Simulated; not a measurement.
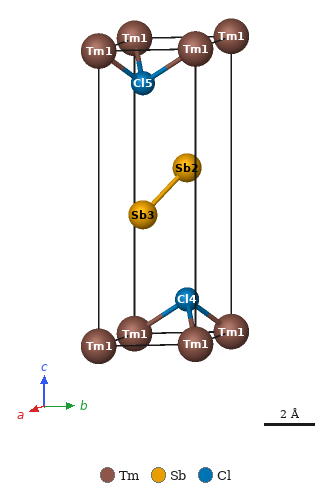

Figure 1. The structure as given in the input (ball-and-stick view of the cell of the calculation, seen slightly off an axis; atoms are numbered from 1 in the order of the input). An atom can appear more than once, as a periodic image.

Geometry relaxation, with input and output: TmSb2Cl2 (part 1 of 2)

- system: TmSb2Cl2 (5 atoms in the cell)
- method: DFT PBE, scalar-relativistic, plane waves, PAW; 4f electrons in the core of a trivalent norm-conserving potential, no spin polarisation

The structure was made by a generator, so it may or may not be a known phase. Figures and captions count atoms from 1; the log counts them from 0 in places.

**Input**
```yaml
crystal:
  lattice:
    - [3.9266394054, 0.0, 0.0]
    - [-1.9633197027, 3.4005694766, 0.0]
    - [0.0, 0.0, 11.9599765099]
  atoms:
    - { symbol: Tm, position: [0.0, 0.0, 0.0] }
    - { symbol: Sb, position: [0.3333333333, 0.6666666667, 0.5712360009] }
    - { symbol: Sb, position: [0.6666666667, 0.3333333333, 0.4287639991] }
    - { symbol: Cl, position: [0.3333333333, 0.6666666667, 0.1256047097] }
    - { symbol: Cl, position: [0.6666666667, 0.3333333333, 0.8743952903] }
basis:
  ecutwfc: 690
kpoints:
  mp_grid: { grid: [12, 12, 4] }
hamiltonian:
  xc: pbe
  pseudopotentials:
    kind: paw
    paw: { Tm: "pseudopotentials/pbe/nc/lanthanide_3plus/Tm.nc.paw" }
scf:
  occupations: { method: gaussian, width: 0.1 }
output:
  forces: true
  stress: true
  eigenvalues: true
  write_density: true
  write_potential: true
  elf: true
  volumetric_format: npy
relax:
  adjacent_minimum: "off"
  f_tol: 0.01
  max_steps: 80
  cell: { stress_tol: 0.05 }
```

Launched with:
```bash
dft run input.yaml --threads 1 --pin off --max-ram 2560MiB --backend cpu --events-out ev --progress --plain --runs-dir out
```

**Output**
```
Tm: read from a norm-conserving record beside PAW files; such a site has no one-centre terms, and under a hybrid no exact exchange with its core (scaled_semilocal), whatever hamiltonian.pseudopotentials.frozen_core_exchange says
Engine: dft, aarch64-unknown-linux-gnu
Pseudopotentials: kind: paw
Pseudopotential: Tm, nc, valence charge 11, recommended cutoff 680.284656 eV (normal), [file]
Pseudopotential: Sb, paw, valence charge 15, recommended cutoff 420 eV (normal), Sb.paw
Pseudopotential: Cl, paw, valence charge 7, recommended cutoff 420 eV (normal), Cl.paw
Functional definition: PBE
  parameter kappa = 0.804
  parameter beta = 0.06672455060314922
  exchange = pbe_x(kappa = kappa, mu = beta*pi^2/3)
  correlation = pbe_c(beta = beta)
Crystal: 5 atoms, lattice volume = 159.699 Å³
Basis set: ecut = 690 eV, 6633 PW (Γ), exchange–correlation on 72×72×216 points (8 copies of the dense FFT grid, shifted against one another)
Bands: 33, of which v1, the nominal top of the filled ones, is band 28 counted from 1 (27 counted from 0)
Symmetry: 12 space group operations
Space group: P-3m1 (ITA 164), of the structure as read, at distance tolerance 5.4e-5 Å
k-points: 69 of 576
Non-local potential: Tm, projectors of the file, l = 0: 2, l = 1: 2, l = 2: 2, l = 3: 1
Non-local potential: Sb, projectors of the file, l = 0: 2, l = 1: 2, l = 2: 2, l = 3: 2
Non-local potential: Cl, projectors of the file, l = 0: 2, l = 1: 2, l = 2: 2
PAW form: soft (Blöchl's): semilocal exchange-correlation on the pseudo side does not see the compensation charge
PAW one-centre angular grid: Sb, 590 points (default); XC on 64 Gauss nodes
PAW one-centre angular grid: Cl, 110 points (default); XC on 64 Gauss nodes
Initial density: superposition of atomic densities (chi_scale 0.1, normalization cell), built separately for each of the 2 bonded fragments (scf.initial_density.interfragment_charge_transfer: auto; true builds it for the cell as a whole; a typed value also counts as a typed key of the start: scf.initial_density.chi_scale says what that changes, if anything)
Initial wavefunctions: pseudopotential atomic-orbital guess
Functional: x = pbe(κ = 0.804, μ = 0.2195149727645171), c = pbe(β = 0.06672455060314922)
SCF iter   1: F=—  HF=-16383.830221 eV  |F-HF|=—  |Δ(HF+E_count)|=         —  Δρ=4.99e-2  dr2=2.23e1  ethr=3.10e-3  ⟨swp⟩=5.9  Hψ=9029  notcnv=0
preconditioner: auto → LDOS  [metal: Δε(μ)=0.006 eV  Ē_g=6.131 eV  σ=0.100 eV  W_gap=0.03  n_scr=38 (ndim 8)  ℏωp=14.1 eV  f_vac=0.060  D(μ)=5.30/eV (n_scr^D=50)  β→1.0]
SCF iter   2: F=—  HF=-16382.609925 eV  |F-HF|=—  |Δ(HF+E_count)|=    1.22e0  Δρ=4.74e-2  dr2=4.92e0  ethr=3.10e-3  ⟨swp⟩=4.2  Hψ=5313  notcnv=0  defer=53
SCF iter   3: F=—  HF=-16381.174114 eV  |F-HF|=—  |Δ(HF+E_count)|=    1.44e0  Δρ=1.52e-2  dr2=1.62e0  ethr=3.10e-3  ⟨swp⟩=3.0  Hψ=4264  notcnv=0  defer=75
SCF iter   4: F=—  HF=-16381.080052 eV  |F-HF|=—  |Δ(HF+E_count)|=   9.41e-2  Δρ=1.10e-2  dr2=2.24e-1  ethr=2.95e-3  ⟨swp⟩=2.3  Hψ=3113  notcnv=0  defer=38
SCF iter   5: F=—  HF=-16381.040474 eV  |F-HF|=—  |Δ(HF+E_count)|=   3.96e-2  Δρ=3.76e-3  dr2=4.42e-2  ethr=4.08e-4  ⟨swp⟩=2.5  Hψ=3878  notcnv=0  defer=39
SCF iter   6: F=—  HF=-16381.032090 eV  |F-HF|=—  |Δ(HF+E_count)|=   8.38e-3  Δρ=1.66e-3  dr2=2.43e-2  ethr=8.04e-5  ⟨swp⟩=2.1  Hψ=2713  notcnv=0  defer=39
SCF iter   7: F=—  HF=-16381.029900 eV  |F-HF|=—  |Δ(HF+E_count)|=   2.19e-3  Δρ=7.15e-4  dr2=1.43e-3  ethr=4.41e-5  ⟨swp⟩=1.6  Hψ=2306  notcnv=0  defer=39
SCF iter   8: F=—  HF=-16381.029625 eV  |F-HF|=—  |Δ(HF+E_count)|=   2.75e-4  Δρ=1.35e-4  dr2=2.80e-5  ethr=2.61e-6  ⟨swp⟩=2.6  Hψ=4187  notcnv=0  defer=34
SCF iter   9: F=—  HF=-16381.029648 eV  |F-HF|=—  |Δ(HF+E_count)|=   2.36e-5  Δρ=5.93e-5  dr2=9.05e-6  ethr=5.10e-8  ⟨swp⟩=2.0  Hψ=4104  notcnv=0  defer=40
SCF iter  10: F=—  HF=-16381.029648 eV  |F-HF|=—  |Δ(HF+E_count)|=   9.40e-7  Δρ=1.14e-5  dr2=3.47e-7  ethr=1.65e-8  ⟨swp⟩=2.0  Hψ=4071  notcnv=0  defer=40
SCF iter  11: F=-16381.029648 eV  HF=-16381.029648 eV  |F-HF|=2.18e-8  |Δ(HF+E_count)|=   1.72e-7  Δρ=3.38e-6  dr2=5.57e-8  ethr=1.82e-10  ⟨swp⟩=15.4  Hψ=18905  notcnv=0
SCF 1 converged in 11 iterations: F = -16381.029648 eV  dr2 = 5.57e-8
  greatest PAW one-centre occupation: 0.996 electrons in one spin orbital (limit 2), on the Sb atom at site 2 (counted from 0), in its partial waves of l = 2
relax step   1: F+E_penalty+E_count = -16381.02964768 eV  Δ(F+E_penalty+E_count) = +0.000e0 eV  max|allowed force component| = 1.886e-2 eV/Å  Δτ_max = 0.0000 Å  P = +0.082 GPa  Ω = 159.699 Å³  (11 SCF iters, dr2 threshold 1.00e-7 eV, accepted)
Crystal: 5 atoms, lattice volume = 161.413 Å³
Basis set: ecut = 690 eV, 6705 PW (Γ), exchange–correlation on 72×72×216 points (8 copies of the dense FFT grid, shifted against one another)
Initial density: handed on by an earlier stage of this run
Initial wavefunctions: those handed on with the density
iter 1 solved again at ethr=1.37e-5 eV; its pass at ethr=3.10e-3 eV (dr2=7.54e-3 eV) is discarded
SCF iter   1: F=—  HF=-16381.034852 eV  |F-HF|=—  |Δ(HF+E_count)|=         —  Δρ=9.79e-4  dr2=7.53e-3  ethr=1.37e-5  ⟨swp⟩=1.5  Hψ=13878  notcnv=0
preconditioner: auto → LDOS  [metal: Δε(μ)=0.007 eV  Ē_g=7.362 eV  σ=0.100 eV  W_gap=0.04  n_scr=38 (ndim 8)  ℏωp=14.0 eV  f_vac=0.126  D(μ)=2.57/eV (n_scr^D=6)  β→1.0]
SCF iter   2: F=—  HF=-16381.034324 eV  |F-HF|=—  |Δ(HF+E_count)|=   5.28e-4  Δρ=7.70e-4  dr2=1.36e-3  ethr=1.37e-5  ⟨swp⟩=2.0  Hψ=2834  notcnv=0
SCF iter   3: F=—  HF=-16381.033942 eV  |F-HF|=—  |Δ(HF+E_count)|=   3.82e-4  Δρ=1.65e-4  dr2=1.16e-4  ethr=2.48e-6  ⟨swp⟩=2.0  Hψ=3139  notcnv=0
SCF iter   4: F=—  HF=-16381.033944 eV  |F-HF|=—  |Δ(HF+E_count)|=   1.94e-6  Δρ=4.93e-5  dr2=9.29e-6  ethr=2.10e-7  ⟨swp⟩=2.0  Hψ=2858  notcnv=0
SCF iter   5: F=—  HF=-16381.033944 eV  |F-HF|=—  |Δ(HF+E_count)|=   1.28e-7  Δρ=1.97e-5  dr2=7.38e-7  ethr=1.69e-8  ⟨swp⟩=2.3  Hψ=3439  notcnv=0
SCF iter   6: F=-16381.033944 eV  HF=-16381.033944 eV  |F-HF|=4.84e-8  |Δ(HF+E_count)|=   1.30e-7  Δρ=7.99e-6  dr2=9.55e-8  ethr=7.53e-10  ⟨swp⟩=12.4  Hψ=18130  notcnv=0
SCF 2 converged in 6 iterations: F = -16381.033944 eV  dr2 = 9.55e-8
relax step   2: F+E_penalty+E_count = -16381.03394396 eV  Δ(F+E_penalty+E_count) = -4.296e-3 eV  max|allowed force component| = 4.527e-2 eV/Å  Δτ_max = 0.0217 Å  P = +0.088 GPa  Ω = 161.413 Å³  energy of the carried Pulay correction = -6.734e-4 eV  (6 SCF iters, dr2 threshold 4.14e-7 eV, accepted)
Crystal: 5 atoms, lattice volume = 166.573 Å³
Basis set: ecut = 690 eV, 6899 PW (Γ), exchange–correlation on 72×72×216 points (8 copies of the dense FFT grid, shifted against one another)
iter 1 solved again at ethr=2.96e-5 eV; its pass at ethr=3.10e-3 eV (dr2=1.63e-2 eV) is discarded
SCF iter   1: F=—  HF=-16381.041185 eV  |F-HF|=—  |Δ(HF+E_count)|=         —  Δρ=2.19e-3  dr2=1.61e-2  ethr=2.96e-5  ⟨swp⟩=2.3  Hψ=14167  notcnv=0
preconditioner: auto → LDOS  [metal: Δε(μ)=0.046 eV  Ē_g=7.387 eV  σ=0.100 eV  W_gap=0.25  n_scr=38 (ndim 8)  ℏωp=13.8 eV  f_vac=0.168  D(μ)=2.34/eV (n_scr^D=6)  β→1.0]
SCF iter   2: F=—  HF=-16381.039434 eV  |F-HF|=—  |Δ(HF+E_count)|=   1.75e-3  Δρ=1.75e-3  dr2=8.09e-3  ethr=2.93e-5  ⟨swp⟩=2.0  Hψ=3215  notcnv=0
SCF iter   3: F=—  HF=-16381.037318 eV  |F-HF|=—  |Δ(HF+E_count)|=   2.12e-3  Δρ=3.23e-4  dr2=2.91e-4  ethr=1.47e-5  ⟨swp⟩=2.0  Hψ=3137  notcnv=0
SCF iter   4: F=—  HF=-16381.037307 eV  |F-HF|=—  |Δ(HF+E_count)|=   1.09e-5  Δρ=1.21e-4  dr2=2.95e-5  ethr=5.29e-7  ⟨swp⟩=2.0  Hψ=2954  notcnv=0
SCF iter   5: F=—  HF=-16381.037318 eV  |F-HF|=—  |Δ(HF+E_count)|=   1.09e-5  Δρ=7.17e-5  dr2=9.77e-6  ethr=5.36e-8  ⟨swp⟩=2.0  Hψ=4117  notcnv=0
SCF iter   6: F=—  HF=-16381.037315 eV  |F-HF|=—  |Δ(HF+E_count)|=   3.02e-6  Δρ=2.25e-5  dr2=7.06e-7  ethr=1.78e-8  ⟨swp⟩=2.0  Hψ=4113  notcnv=0
SCF iter   7: F=-16381.037315 eV  HF=-16381.037315 eV  |F-HF|=4.37e-8  |Δ(HF+E_count)|=   4.18e-8  Δρ=6.62e-6  dr2=8.97e-8  ethr=3.60e-10  ⟨swp⟩=12.3  Hψ=18329  notcnv=0
SCF 3 converged in 7 iterations: F = -16381.037315 eV  dr2 = 8.97e-8
relax step   3: F+E_penalty+E_count = -16381.03731515 eV  Δ(F+E_penalty+E_count) = -3.371e-3 eV  max|allowed force component| = 1.201e-1 eV/Å  Δτ_max = 0.0434 Å  P = +0.190 GPa  Ω = 166.573 Å³  energy of the carried Pulay correction = -2.658e-3 eV  (7 SCF iters, dr2 threshold 1.98e-7 eV, accepted)
Crystal: 5 atoms, lattice volume = 167.083 Å³
Basis set: ecut = 690 eV, 6913 PW (Γ), exchange–correlation on 72×72×216 points (8 copies of the dense FFT grid, shifted against one another)
iter 1 solved again at ethr=1.06e-6 eV; its pass at ethr=3.10e-3 eV (dr2=5.81e-4 eV) is discarded
SCF iter   1: F=—  HF=-16381.037795 eV  |F-HF|=—  |Δ(HF+E_count)|=         —  Δρ=3.24e-4  dr2=5.06e-4  ethr=1.06e-6  ⟨swp⟩=3.3  Hψ=12776  notcnv=0
preconditioner: auto → LDOS  [metal: Δε(μ)=0.076 eV  Ē_g=7.347 eV  σ=0.100 eV  W_gap=0.39  n_scr=38 (ndim 8)  ℏωp=13.8 eV  f_vac=0.165  D(μ)=2.21/eV (n_scr^D=6)  β→1.0]
SCF iter   2: F=—  HF=-16381.037725 eV  |F-HF|=—  |Δ(HF+E_count)|=   6.99e-5  Δρ=1.00e-4  dr2=2.91e-5  ethr=9.20e-7  ⟨swp⟩=2.0  Hψ=2946  notcnv=0
SCF iter   3: F=—  HF=-16381.037738 eV  |F-HF|=—  |Δ(HF+E_count)|=   1.23e-5  Δρ=4.99e-5  dr2=6.04e-6  ethr=5.29e-8  ⟨swp⟩=2.0  Hψ=3963  notcnv=0
SCF iter   4: F=-16381.037736 eV  HF=-16381.037736 eV  |F-HF|=1.49e-7  |Δ(HF+E_count)|=   1.61e-6  Δρ=1.58e-5  dr2=4.52e-7  ethr=9.09e-10  ⟨swp⟩=11.1  Hψ=18670  notcnv=0
SCF 4 converged in 4 iterations: F = -16381.037736 eV  dr2 = 4.52e-7
relax step   4: F+E_penalty+E_count = -16381.03773578 eV  Δ(F+E_penalty+E_count) = -4.206e-4 eV  max|allowed force component| = 3.962e-2 eV/Å  Δτ_max = 0.0047 Å  P = -0.053 GPa  Ω = 167.083 Å³  energy of the carried Pulay correction = -2.850e-3 eV  (4 SCF iters, dr2 threshold 5.00e-7 eV, accepted)
Crystal: 5 atoms, lattice volume = 167.287 Å³
iter 1 solved again at ethr=1.56e-6 eV; its pass at ethr=3.10e-3 eV (dr2=8.61e-4 eV) is discarded
SCF iter   1: F=—  HF=-16381.037982 eV  |F-HF|=—  |Δ(HF+E_count)|=         —  Δρ=2.66e-4  dr2=8.80e-4  ethr=1.56e-6  ⟨swp⟩=2.9  Hψ=11765  notcnv=0
preconditioner: auto → LDOS  [metal: Δε(μ)=0.044 eV  Ē_g=7.353 eV  σ=0.100 eV  W_gap=0.24  n_scr=38 (ndim 8)  ℏωp=13.8 eV  f_vac=0.166  D(μ)=2.37/eV (n_scr^D=6)  β→1.0]
SCF iter   2: F=—  HF=-16381.037915 eV  |F-HF|=—  |Δ(HF+E_count)|=   6.69e-5  Δρ=2.21e-4  dr2=1.32e-4  ethr=1.56e-6  ⟨swp⟩=2.0  Hψ=2827  notcnv=0
SCF iter   3: F=—  HF=-16381.037880 eV  |F-HF|=—  |Δ(HF+E_count)|=   3.43e-5  Δρ=5.84e-5  dr2=1.44e-5  ethr=2.41e-7  ⟨swp⟩=2.0  Hψ=3223  notcnv=0
SCF iter   4: F=—  HF=-16381.037885 eV  |F-HF|=—  |Δ(HF+E_count)|=   4.54e-6  Δρ=1.84e-5  dr2=1.12e-6  ethr=2.61e-8  ⟨swp⟩=2.0  Hψ=3587  notcnv=0
SCF iter   5: F=-16381.037885 eV  HF=-16381.037885 eV  |F-HF|=2.66e-8  |Δ(HF+E_count)|=   1.43e-7  Δρ=7.80e-6  dr2=9.48e-8  ethr=1.78e-10  ⟨swp⟩=9.1  Hψ=17746  notcnv=0
SCF 5 converged in 5 iterations: F = -16381.037885 eV  dr2 = 9.48e-8
relax step   5: F+E_penalty+E_count = -16381.03788484 eV  Δ(F+E_penalty+E_count) = -1.491e-4 eV  max|allowed force component| = 5.605e-4 eV/Å  Δτ_max = 0.0048 Å  P = +0.001 GPa  Ω = 167.287 Å³  energy of the carried Pulay correction = -2.927e-3 eV  (5 SCF iters, dr2 threshold 9.81e-8 eV, accepted)
Basis set: ecut = 690 eV, 6913 PW (Γ), exchange–correlation on 72×72×240 points (8 copies of the dense FFT grid, shifted against one another)
Initial wavefunctions: pseudopotential atomic-orbital guess (no wavefunctions were taken with the density)
iter 1 solved again at ethr=1.94e-7 eV; its pass at ethr=3.10e-3 eV (dr2=1.07e-4 eV) is discarded
SCF iter   1: F=—  HF=-16381.043041 eV  |F-HF|=—  |Δ(HF+E_count)|=         —  Δρ=1.90e-4  dr2=3.87e-6  ethr=1.94e-7  ⟨swp⟩=3.6  Hψ=15911  notcnv=0
preconditioner: auto → LDOS  [metal: Δε(μ)=0.058 eV  Ē_g=7.351 eV  σ=0.100 eV  W_gap=0.31  n_scr=38 (ndim 8)  ℏωp=13.8 eV  f_vac=0.166  D(μ)=2.30/eV (n_scr^D=6)  β→1.0]
SCF iter   2: F=—  HF=-16381.043018 eV  |F-HF|=—  |Δ(HF+E_count)|=   2.25e-5  Δρ=1.11e-5  dr2=4.75e-8  ethr=7.04e-9  ⟨swp⟩=2.0  Hψ=4068  notcnv=0
SCF iter   3: F=—  HF=-16381.043018 eV  |F-HF|=—  |Δ(HF+E_count)|=   1.15e-7  Δρ=3.35e-6  dr2=2.16e-8  ethr=8.64e-11  ⟨swp⟩=2.0  Hψ=4128  notcnv=0
SCF iter   4: F=—  HF=-16381.043018 eV  |F-HF|=—  |Δ(HF+E_count)|=   4.70e-9  Δρ=1.78e-6  dr2=5.05e-9  ethr=3.92e-11  ⟨swp⟩=2.0  Hψ=4109  notcnv=0
SCF iter   5: F=—  HF=-16381.043018 eV  |F-HF|=—  |Δ(HF+E_count)|=   1.36e-9  Δρ=9.24e-7  dr2=7.97e-10  ethr=9.18e-12  ⟨swp⟩=3.0  Hψ=4182  notcnv=0
SCF iter   6: F=—  HF=-16381.043018 eV  |F-HF|=—  |Δ(HF+E_count)|=  6.04e-10  Δρ=2.37e-7  dr2=5.62e-11  ethr=1.45e-12  ⟨swp⟩=2.2  Hψ=3543  notcnv=0
SCF iter   7: F=-16381.043018 eV  HF=-16381.043018 eV  |F-HF|=1.82e-12  |Δ(HF+E_count)|=  3.82e-11  Δρ=4.85e-8  dr2=4.74e-12  ethr=1.00e-12  ⟨swp⟩=6.7  Hψ=10645  notcnv=0
SCF 6 converged in 7 iterations: F = -16381.043018 eV  dr2 = 4.74e-12
relax step   6: F+E_penalty+E_count = -16381.04301829 eV  Δ(F+E_penalty+E_count) = -5.133e-3 eV  max|allowed force component| = 5.794e-4 eV/Å  Δτ_max = 0.0000 Å  P = +0.043 GPa  Ω = 167.287 Å³  stress off target by 9.46e-2 GPa  SCF on the basis re-selected at this cell (its energy is not comparable with the rows above)  (7 SCF iters)
basis re-selected at this cell: Δ(F+E_penalty+E_count) = -5.133e-3 eV, ΔP = +0.042 GPa vs the last step (what re-selecting the basis moved, of the pressure what is left beyond the Pulay correction that the steps carried, after the strain that the cell walked since its last selection, with what the two solves' SCF thresholds leave and, on support functions, any second-order correction that the steps lacked; it is no measure of the basis error at this ecutwfc). The dense FFT grid was sized anew with the basis: this SCF ran on 36×36×120 points, the steps before it on 36×36×108, so part of this shift can come from that change (see relax.cell in the input reference). This SCF's stress stands 9.46e-2 GPa from its target on what of the cell is left free (relax.cell.stress_tol is 5.00e-2 GPa) and its largest allowed force component is 5.79e-4 eV/Å (relax.f_tol is 1.00e-2 eV/Å): not within both, so this SCF does not close the relaxation
Crystal: 5 atoms, lattice volume = 169.187 Å³
Basis set: ecut = 690 eV, 6985 PW (Γ), exchange–correlation on 72×72×240 points (8 copies of the dense FFT grid, shifted against one another)
iter 1 solved again at ethr=4.88e-6 eV; its pass at ethr=3.10e-3 eV (dr2=2.68e-3 eV) is discarded
SCF iter   1: F=—  HF=-16381.043795 eV  |F-HF|=—  |Δ(HF+E_count)|=         —  Δρ=7.87e-4  dr2=2.67e-3  ethr=4.88e-6  ⟨swp⟩=2.2  Hψ=14212  notcnv=0
preconditioner: auto → LDOS  [metal: Δε(μ)=0.052 eV  Ē_g=7.359 eV  σ=0.100 eV  W_gap=0.28  n_scr=38 (ndim 8)  ℏωp=13.7 eV  f_vac=0.178  D(μ)=2.33/eV (n_scr^D=6)  β→1.0]
SCF iter   2: F=—  HF=-16381.043528 eV  |F-HF|=—  |Δ(HF+E_count)|=   2.68e-4  Δρ=6.85e-4  dr2=1.28e-3  ethr=4.86e-6  ⟨swp⟩=2.0  Hψ=3201  notcnv=0
SCF iter   3: F=—  HF=-16381.043186 eV  |F-HF|=—  |Δ(HF+E_count)|=   3.42e-4  Δρ=1.21e-4  dr2=4.47e-5  ethr=2.32e-6  ⟨swp⟩=2.0  Hψ=3137  notcnv=0
SCF iter   4: F=—  HF=-16381.043176 eV  |F-HF|=—  |Δ(HF+E_count)|=   9.92e-6  Δρ=4.85e-5  dr2=4.89e-6  ethr=8.13e-8  ⟨swp⟩=2.0  Hψ=2951  notcnv=0
SCF iter   5: F=—  HF=-16381.043133 eV  |F-HF|=—  |Δ(HF+E_count)|=   4.27e-5  Δρ=2.84e-5  dr2=1.56e-6  ethr=8.89e-9  ⟨swp⟩=2.0  Hψ=4112  notcnv=0
SCF iter   6: F=—  HF=-16381.043132 eV  |F-HF|=—  |Δ(HF+E_count)|=   4.70e-7  Δρ=8.03e-6  dr2=1.04e-7  ethr=2.83e-9  ⟨swp⟩=2.0  Hψ=4112  notcnv=0
SCF iter   7: F=-16381.043132 eV  HF=-16381.043132 eV  |F-HF|=5.92e-9  |Δ(HF+E_count)|=  9.82e-11  Δρ=2.15e-6  dr2=1.10e-8  ethr=4.07e-11  ⟨swp⟩=11.0  Hψ=16062  notcnv=0
SCF 7 converged in 7 iterations: F = -16381.043132 eV  dr2 = 1.10e-8
relax step   7: F+E_penalty+E_count = -16381.04313244 eV  Δ(F+E_penalty+E_count) = -1.142e-4 eV  max|allowed force component| = 6.606e-3 eV/Å  Δτ_max = 0.0160 Å  P = +0.040 GPa  Ω = 169.187 Å³  energy of the carried Pulay correction = -7.417e-4 eV  (7 SCF iters, dr2 threshold 2.24e-8 eV, accepted)
Crystal: 5 atoms, lattice volume = 170.722 Å³
Basis set: ecut = 690 eV, 7093 PW (Γ), exchange–correlation on 72×72×240 points (8 copies of the dense FFT grid, shifted against one another)
iter 1 solved again at ethr=3.10e-6 eV; its pass at ethr=3.10e-3 eV (dr2=1.71e-3 eV) is discarded
```

Time and hardware: the PBE cell relaxation behind this (5 atoms in its input) took 6.4 min on one thread of Arm Neoverse V2, with a peak memory of 0.85 GiB. The host was shared, so the time is rough. The program was a development build.
